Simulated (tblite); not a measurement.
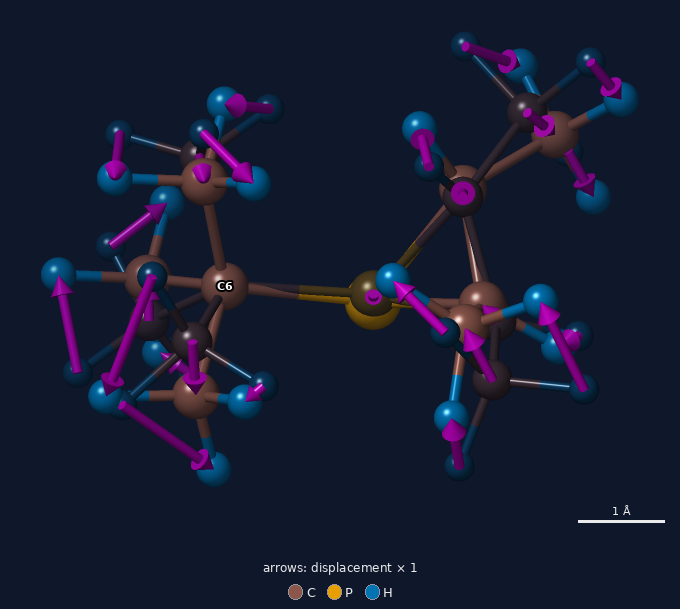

This is a relaxation of C8H17P. The starting structure is drawn faded, the final one solid; purple arrows show the displacements, at their true length. The two geometries are superimposed by the best rigid fit.

A ball-and-stick model, seen at a tilt.

Level of theory: tblite, GFN2-xTB geometry optimisation, gas phase. 

Q: What happened in the run?

A: The largest move after the best rigid fit is that of an H atom, 1.72 Å. By element the largest moves are H 1.72 Å, C 0.82 Å, P 0.20 Å. Near-neighbour distances that change, for instance: C–P 1.808 → 1.915 Å, C–P 1.805 → 1.864 Å, C–H 1.135 → 1.091 Å, C–C 1.487 → 1.528 Å. Bond angles that change, for instance: C–P–C 128.0° → 109.7°, P–C–C 106.5° → 116.7°, P–C–C 117.9° → 108.9°. Groups turn about C–C by about 65°, C–C by about 45°, C–P by about 35°. The energy falls by 36.6 kcal/mol in 199 geometry steps.
